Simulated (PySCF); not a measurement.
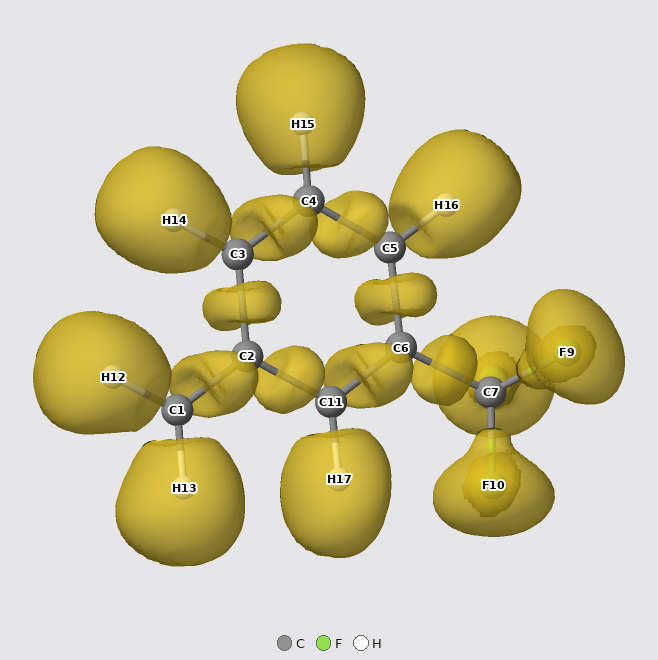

The picture shows: C8H6F3 (SMILES [CH2+]c1cccc(C(F)(F)F)c1) (charge +1). Isosurface of the electron localisation function at 0.75 (yellow), seen at a tilt. Core shells and regions of very low density are left out.

Geometry: PBE0-D3(BJ)/def2-SVP.

All numbers below come from PySCF 2.14.0, PBE0/pcSseg-1, SCF density, gas phase, non-relativistic.

```yaml
atoms:
  - { symbol: C, position_ang: [-2.5584, -0.9683, -0.1927] }
  - { symbol: C, position_ang: [-1.4008, -0.2478, -0.0453] }
  - { symbol: C, position_ang: [-1.4509, 1.1513, 0.2831] }
  - { symbol: C, position_ang: [-0.2825, 1.8625, 0.4368] }
  - { symbol: C, position_ang: [0.9481, 1.2069, 0.2708] }
  - { symbol: C, position_ang: [1.0265, -0.1639, -0.0536] }
  - { symbol: C, position_ang: [2.3937, -0.8008, -0.2201] }
  - { symbol: F, position_ang: [3.0206, -0.2594, -1.2553] }
  - { symbol: F, position_ang: [3.1220, -0.5893, 0.8683] }
  - { symbol: F, position_ang: [2.2821, -2.1068, -0.4177] }
  - { symbol: C, position_ang: [-0.1264, -0.8917, -0.2119] }
  - { symbol: H, position_ang: [-3.5408, -0.5007, -0.0669] }
  - { symbol: H, position_ang: [-2.5360, -2.0355, -0.4394] }
  - { symbol: H, position_ang: [-2.4228, 1.6358, 0.4086] }
  - { symbol: H, position_ang: [-0.3023, 2.9248, 0.6868] }
  - { symbol: H, position_ang: [1.8765, 1.7732, 0.3978] }
  - { symbol: H, position_ang: [-0.0800, -1.9550, -0.4600] }
```

**Describe the localisation domains.**

The ELF exceeds this value in eight regions between bonded C–C atoms (shared pairs), six regions around hydrogen nuclei and three regions on F in which the atom's valence shell and bonds are merged. Profiles from the grid: C–F (1.33 Å): the ELF peaks at about 0.85 between the atoms; a shared but strongly polarised pair. C–C (1.37 Å): the ELF peaks at about 0.95 between the atoms, as expected for localised, covalent bonding.

Time and hardware: the PBE0/pcSseg-1 NMR shielding run behind this (17 atoms in its input) took 47 s of wall time on 2 threads of Intel Xeon, with a peak memory of 1.8 GiB. The host was shared, so the time is rough.
